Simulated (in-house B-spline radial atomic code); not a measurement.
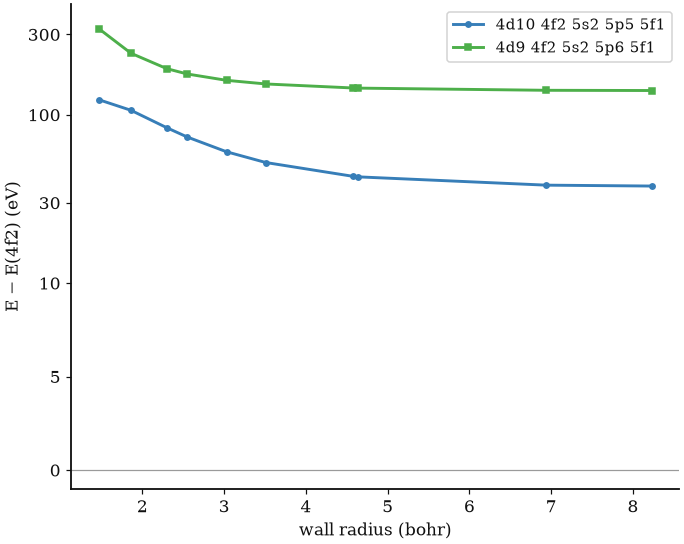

The Pr³⁺ ion; electrons: [Xe] 4f2 (high spin). It is put inside a hard spherical wall of varying radius. Computed with an in-house B-spline radial code: non-relativistic PBE, spin-polarised, spherical fractional occupations, point nucleus, hard spherical wall, basis-set limit. The plot shows the energy of other fillings against the starting one at the same radius, on a scale that is linear within ±10 eV and logarithmic beyond.

Q: Does confinement change the order of these fillings?

A: Against 4f2: 4d10 4f2 5s2 5p5 5f1 lies 37.7 eV above it at 8.23 bohr and never crosses it, ending at 122.7 eV at 1.47 bohr; 4d9 4f2 5s2 5p6 5f1 lies 139.3 eV above it at 8.23 bohr and never crosses it, ending at 323.7 eV at 1.47 bohr. At the tightest wall the lowest of the fillings run is 4f2; others weren't tried.

Cost: 30 timed runs behind this took 0.07 to 0.12 s of wall time each (median 0.09 s), on one thread (processor not recorded).
